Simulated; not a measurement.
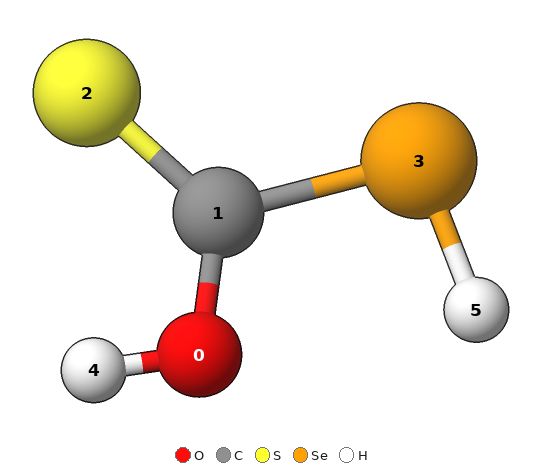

The structure as it stands in the input. Atoms are numbered from 0, in the order of the input.

The calculation was set up as follows.

```yaml
crystal:
  periodic: [false, false, false]
  atoms:
    - {symbol: O, position_ang: [0.760779, 0.144346, -0.753348]}
    - {symbol: C, position_ang: [0.122376, -0.259657, 0.339584]}
    - {symbol: S, position_ang: [0.764055, -1.191206, 1.504054]}
    - {symbol: Se, position_ang: [-1.656150, 0.366370, 0.421132]}
    - {symbol: H, position_ang: [1.657361, -0.224767, -0.703898]}
    - {symbol: H, position_ang: [-1.606322, 1.100914, -0.853724]}
basis:
  gaussian: {orbitals: def2-SVP}
hamiltonian: {xc: {name: PBE}, dispersion: d3bj}
md: {timestep: 1 fs, n_steps: 20, ensemble: nvt_langevin, temperature: 1000, initial_velocities: maxwell_boltzmann, friction: 0.01, seed: 92}
```

Command:

```sh
dft run in.yaml --threads 2 --pin off --events-out ev --progress --plain --max-ram 4352MiB
```

Result (its end):

```
mean field -79269.55585386 eV, -2913.1024467946 hartree, gradient 2.1e-5 eV, S^2 0.000000; 1 other end points of the search recorded, 0 dependent functions left out
the calculation of the forces begins
reference -79269.55587802 eV, -2913.1024476825 hartree; 33, 33 occupied and 55, 55 virtual orbitals, 968 factors
md step    20: t =    20.00 fs  T =   395.8 K  F+E_penalty+E_count = -79269.70671985 eV  E_kin = 0.306957 eV  (28 SCF iters, 3 dispersion substeps)
Total energy: -79269.70674402 eV, -2913.1079919055 hartree
Atom 0 at     0.788736     0.113534    -0.838709 Å, force    -0.306558    -0.978577     1.238428 eV/Å
Atom 1 at     0.141998    -0.187946     0.330307 Å, force     0.792568    -0.338318     0.210971 eV/Å
Atom 2 at     0.853332    -1.098934     1.571479 Å, force    -0.798981     0.735808    -1.222054 eV/Å
Atom 3 at    -1.664425     0.340332     0.390502 Å, force    -0.398252     1.084093    -0.223005 eV/Å
Atom 4 at     1.498695    -0.570981    -0.715797 Å, force     0.548031     0.533734    -0.550301 eV/Å
Atom 5 at    -1.635060     1.549354    -0.599493 Å, force     0.163192    -1.036739     0.545962 eV/Å
Dipole moment:    -0.093462     0.161058    -0.342280 e Å
```

The calculation finished and met its thresholds.

Run time: the run behind this (6 atoms in its input) needed 27 s on 2 threads of Arm Neoverse V1. The host was shared, and the program was a development build.
